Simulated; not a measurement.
Single-point calculation, with input and output: SiC$_{3}$

System: SiC$_{3}$ (P6/mmm, 4 atoms in the cell).
Method: DFT PBE, scalar-relativistic, plane waves, PAW, no spin polarisation.

The structure was made by swapping elements on the sites of another compound; it need not be a known phase. It belongs to a series of runs on one base structure; here: Li3N type (P6/mmm, No. 191).

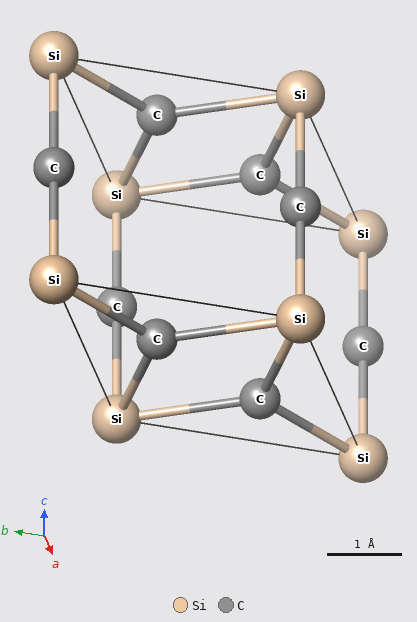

The input geometry (ball-and-stick view of the cell of the calculation, seen at an oblique angle).

Summary

| quantity | value |
| --- | --- |
| outcome | converged |
| space group (tolerance 0.01 Å) | P6/mmm (191) |
| electrons treated | 16 |
| free energy | −1377.2995 eV |
| Fermi energy | 8.150 eV |
| gap on the k-point mesh | none (metallic) |
| pressure | 7.99 GPa |
| largest force (length of the vector) | under 0.001 eV/Å |
| hardware | 1 thread of Arm Neoverse N1, 24 GiB of memory available, shared host |
| wall time | 1.6 s |
| peak memory | 0.27 GiB |

Input
```yaml
crystal:
  lattice:
    - [3.5049254226, 0.0, 0.0]
    - [-1.7524627113, 3.0353544544, 0.0]
    - [0.0, 0.0, 3.6990850737]
  atoms:
    - { symbol: Si, position: [0.0, 0.0, 0.0] }
    - { symbol: C, position: [0.0, 0.0, 0.5] }
    - { symbol: C, position: [0.3333333333, 0.6666666667, 0.0] }
    - { symbol: C, position: [0.6666666667, 0.3333333333, 0.0] }
basis:
  ecutwfc: 420
kpoints:
  mp_grid: { grid: [6, 6, 6] }
hamiltonian:
  xc: pbe
scf:
  occupations: { method: gaussian, width: 0.1 }
  lower_state_search: "off"
output:
  forces: true
  stress: true
  eigenvalues: true
```

Run as:
```bash
dft run input.yaml --threads 1 --pin off --max-ram 2560MiB --backend cpu --events-out ev --progress --plain --runs-dir out
```

Output
```
Engine: dft, aarch64-unknown-linux-gnu
Pseudopotentials: kind: paw
Pseudopotential: Si, paw, valence charge 4, recommended cutoff 420 eV (normal), Si.paw
Pseudopotential: C, paw, valence charge 4, recommended cutoff 420 eV (normal), C.paw
Functional definition: PBE
  parameter kappa = 0.804
  parameter beta = 0.06672455060314922
  exchange = pbe_x(kappa = kappa, mu = beta*pi^2/3)
  correlation = pbe_c(beta = beta)
Crystal: 4 atoms, lattice volume = 39.353 Å³
Basis set: ecut = 420 eV, 775 PW (Γ), exchange–correlation on 48×48×50 points (8 copies of the dense FFT grid, shifted against one another)
Bands: 12, of which v1, the nominal top of the filled ones, is band 8 counted from 1 (7 counted from 0)
Symmetry: 24 space group operations
Space group: P6/mmm (ITA 191), of the structure as read, at distance tolerance 3.4e-5 Å
k-points: 28 of 216
Non-local potential: Si, projectors of the file, l = 0: 2, l = 1: 2, l = 2: 2
Non-local potential: C, projectors of the file, l = 0: 2, l = 1: 2, l = 2: 1
PAW form: soft (Blöchl's): semilocal exchange-correlation on the pseudo side does not see the compensation charge
PAW one-centre angular grid: Si, 110 points (default); XC on 64 Gauss nodes
PAW one-centre angular grid: C, 110 points (default); XC on 64 Gauss nodes
Initial density: superposition of atomic densities (neutral atoms: chi_scale 0, normalization atom), corrected by the library's trained network
Initial wavefunctions: pseudopotential atomic-orbital guess
Functional: x = pbe(κ = 0.804, μ = 0.2195149727645171), c = pbe(β = 0.06672455060314922)
SCF iter   1: F=—  HF=-1377.312763 eV  |F-HF|=—  |Δ(HF+E_count)|=         —  Δρ=9.92e-3  dr2=4.75e-2  ethr=1.77e-3  ⟨swp⟩=5.7  Hψ=2186  notcnv=0
preconditioner: auto → none  [metal: Δε(μ)=0.027 eV  Ē_g=8.835 eV  σ=0.100 eV  W_gap=0.15  n_scr=8 (ndim 8)  ℏωp=23.7 eV  f_vac=0.000  D(μ)=1.31/eV (n_scr^D=8)  sad-step TF]
SCF iter   2: F=—  HF=-1377.304440 eV  |F-HF|=—  |Δ(HF+E_count)|=   8.32e-3  Δρ=5.79e-3  dr2=1.93e-2  ethr=2.97e-4  ⟨swp⟩=1.0  Hψ=560  notcnv=0
SCF iter   3: F=—  HF=-1377.299220 eV  |F-HF|=—  |Δ(HF+E_count)|=   5.22e-3  Δρ=7.69e-4  dr2=2.00e-4  ethr=1.21e-4  ⟨swp⟩=2.2  Hψ=552  notcnv=0
SCF iter   4: F=—  HF=-1377.299234 eV  |F-HF|=—  |Δ(HF+E_count)|=   1.46e-5  Δρ=1.37e-4  dr2=7.72e-6  ethr=1.25e-6  ⟨swp⟩=2.4  Hψ=556  notcnv=0
SCF iter   5: F=—  HF=-1377.299470 eV  |F-HF|=—  |Δ(HF+E_count)|=   2.36e-4  Δρ=3.06e-5  dr2=1.61e-7  ethr=4.82e-8  ⟨swp⟩=2.3  Hψ=553  notcnv=0
SCF iter   6: F=-1377.299471 eV  HF=-1377.299471 eV  |F-HF|=3.35e-9  |Δ(HF+E_count)|=   2.54e-7  Δρ=3.29e-6  dr2=1.69e-9  ethr=6.25e-10  ⟨swp⟩=5.5  Hψ=1602  notcnv=0
SCF 1 converged in 6 iterations: F = -1377.299471 eV  dr2 = 1.69e-9
  greatest PAW one-centre occupation: 0.736 electrons in one spin orbital (limit 2), on the C atom at site 3 (counted from 0), in its partial waves of l = 0
SCF converged after 6 iterations
Free energy (F): -1377.299471 eV
Harris-Foulkes:  -1377.299471 eV  (|F-HF|=3.35e-9)
Internal energy: -1377.292286 eV  (E = F + TS)
E sigma→0 (E₀):  -1377.295878 eV
Entropy (-TS):   -0.007185 eV (-1.796 meV/atom)
Fermi energy:    8.149622 eV
--- Per-component energies (eV) ---
  E_band       = 23.491421
  E_kinetic    = 294.121493
  E_local      = -289.045139  (includes V_loc(G=0)·N_el)
  E_nonlocal   = 109.229519
  E_hartree    = 74.563924
  E_xc         = -197.096063
  E_vxc        = -222.444690  (∫ρ·V_xc dr)
  E_paw        = -806.614963  (= ΣΔE_a)
  E_vpaw       = -17.497761  (= ΣTr[D̂ρ^β])
  E_aug_tail   = 0.000017  (compensation charges beyond the density's cutoff)
  E_ewald      = -562.451072
  E_smearing   = -0.007185  (= −TS)
  E_closure    = 0.000000  (closes the sum)
  Σ components = -1377.299471   (vs F -1377.299471, Δ=0.00e0)
--- Forces (eV/Å), atoms counted from 1 ---
  atom   1  Si    -0.00000000     0.00000000     0.00000000
  atom   2  C      0.00000000     0.00000000     0.00000000
  atom   3  C      0.00000000    -0.00000000     0.00000000
  atom   4  C      0.00000000     0.00000000     0.00000000
  max |Σ_I F_I| component: 2.96e-16 eV/Å
--- Stress (GPa, compression-positive) ---
       13.693542      -0.000000       0.000000
        0.000000      13.693542       0.000000
        0.000000       0.000000      -3.411637
  P = ⅓ Tr σ = 7.9918 GPa (79.918 kbar)
--- Band table (eV; the first three rows and the last of 28) ---
  k-point 0: bands = ["-8.9212", "-0.6622", "1.3879", "3.2982", "3.2982", "4.0767", "4.7156", "4.7156", "8.8195", "10.8502", "10.8502", "11.2324"]
  k-point 1: bands = ["-8.7800", "-1.7063", "2.4204", "3.3242", "3.3242", "4.1154", "4.9078", "4.9078", "8.3683", "10.2201", "10.2201", "11.0896"]
  k-point 2: bands = ["-8.4497", "-3.0280", "3.3762", "3.3762", "3.8206", "4.1957", "5.4091", "5.4091", "7.3733", "9.0067", "9.0067", "10.8085"]
  k-point 27: bands = ["-4.1542", "-4.1542", "-2.9812", "-2.2005", "4.2200", "4.2200", "6.4123", "8.4853", "8.4853", "10.8682", "10.8682", "14.4268"]
```
